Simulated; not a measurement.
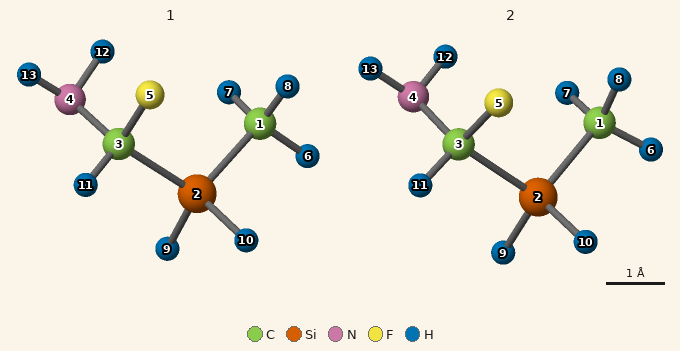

Two geometries of C₂H₈FNSi (coarse preliminary run), drawn at one scale. One is the start of a relaxation, the other its converged end. A ball-and-stick model, seen at a tilt.

Method: RKS PBE-D4/def2-SVP. (force threshold 0.03 eV/Å; at most 200 steps)

Which one is relaxed?

Structure 2 is the relaxed one. The start comes from a force field. Over 5 accepted moves (6 points after the start) the energy falls by 16.1 kcal/mol. Largest force component: 4.5 eV/Å at the start, 0.014 eV/Å at the end. The line search rejected the trial step at point 2 of the run, counted from 0. F5 moves most after the best rigid fit: 0.26 Å. By element the largest moves are F 0.26 Å, H 0.20 Å, N 0.08 Å, Si 0.06 Å, C 0.06 Å. Among the contacts that change: C3–F5 1.374 → 1.445 Å, Si2–C3 1.853 → 1.923 Å, N4–H13 0.965 → 1.027 Å, C1–H8 1.047 → 1.109 Å. Bond angles that change, for instance: N4–C3–F5 105.3° → 113.5°, H12–N4–H13 102.1° → 108.4°, C3–N4–H12 107.3° → 112.8°. Cost: 9 s on 4 threads of Arm Neoverse V2 (shared host).
